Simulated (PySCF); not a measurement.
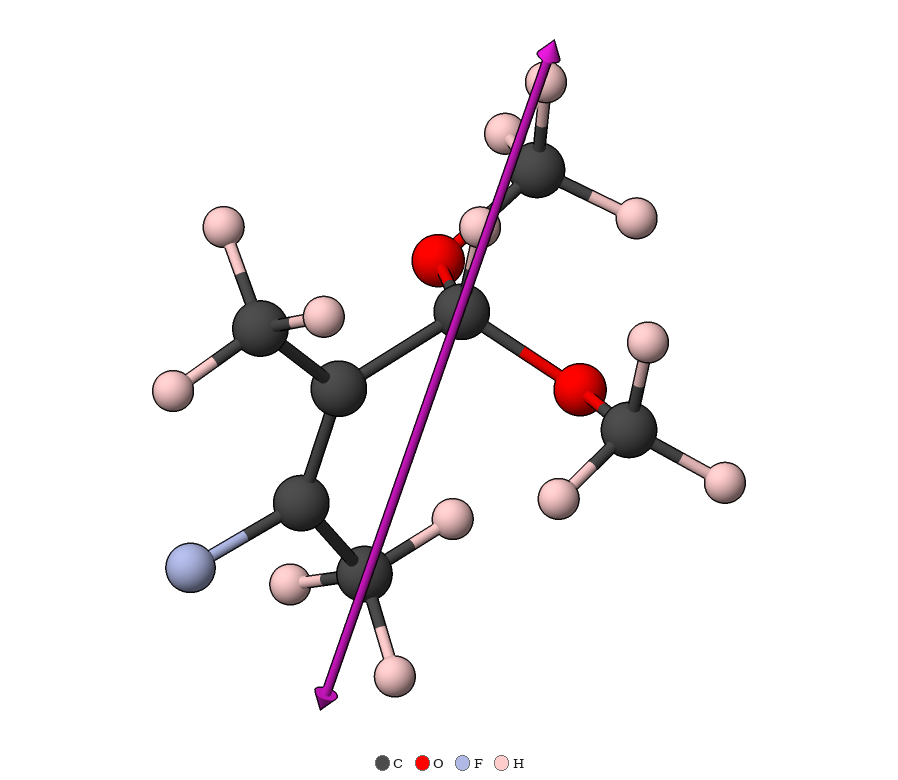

The double arrow shows the direction of the transition dipole to excited singlet state 3 (its length means nothing). The computed structure is the end point of a PBE0-D3(BJ)/def2-SVP optimisation. No frequency run is at hand to confirm it as a minimum. Level of theory: TDDFT PBE0/def2-SVPD, vertical, gas phase, core orbitals frozen in the response (PySCF 2.14.0).

Question. Give its energy, strength and character.

Answer. 6.90 eV (180 nm), oscillator strength 0.23, of mixed character, with the largest part HOMO−1 → LUMO (weight 0.46); transition dipole 2.95 D.

Run time: the TDDFT PBE0/def2-SVPD run behind this (23 atoms in its input) needed 7.9 min on one thread of Arm Neoverse V2, with a peak memory of 1.4 GiB. The host was shared, so the time is rough.
